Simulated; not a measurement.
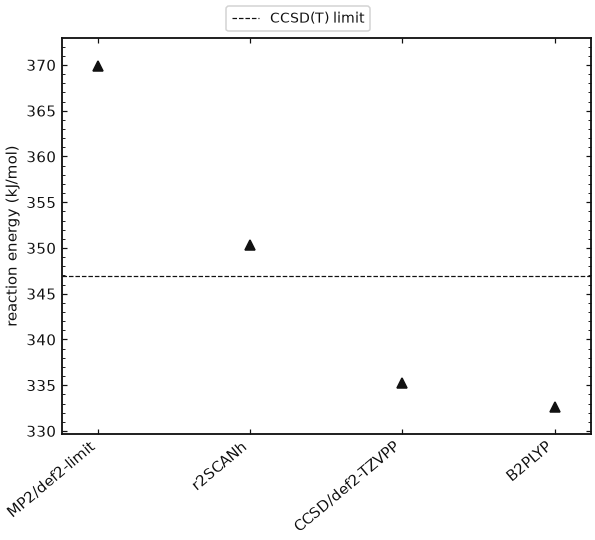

Electronic reaction energy of CH₆FNOSi (N[SiH](F)CO) → CH₃FO (OCF) + SiNH₃ (N[SiH]) [singlet] (SMILES in brackets) at several levels (functionals in def2-TZVPP unless a basis is named), isolated molecules at PBE0-D4 triple-zeta geometries, minima by their frequencies, no zero-point or thermal terms. The line is frozen-core CCSD(T) at the basis limit (MP2 extrapolated from triple and quadruple zeta, plus CCSD(T) less MP2 in a smaller set). B2PLYP holds a correlation term that converges slowly with the basis, so part of the distance to the limit is basis error. No dispersion term is added to B2PLYP. The distance of CCSD/def2-TZVPP to the limit includes basis error. The limit lies 12.3 kJ/mol from CCSD(T)/def2-TZVPP, so the line itself is uncertain by a part of that.

> What range do the values span, the line included?

From 332.7 kJ/mol (B2PLYP) to 369.9 kJ/mol (MP2/def2-limit).

> What do zero-point energy and temperature add?

Zero-point change −4.0 kJ/mol; at 298.15 K and 1 bar the CCSD(T) limit plus thermal terms gives an enthalpy of reaction of 343.9 and a free energy of 297.7 kJ/mol (harmonic PBE0-D4 modes, ideal gas).

Caveats: one conformer of each flexible molecule.
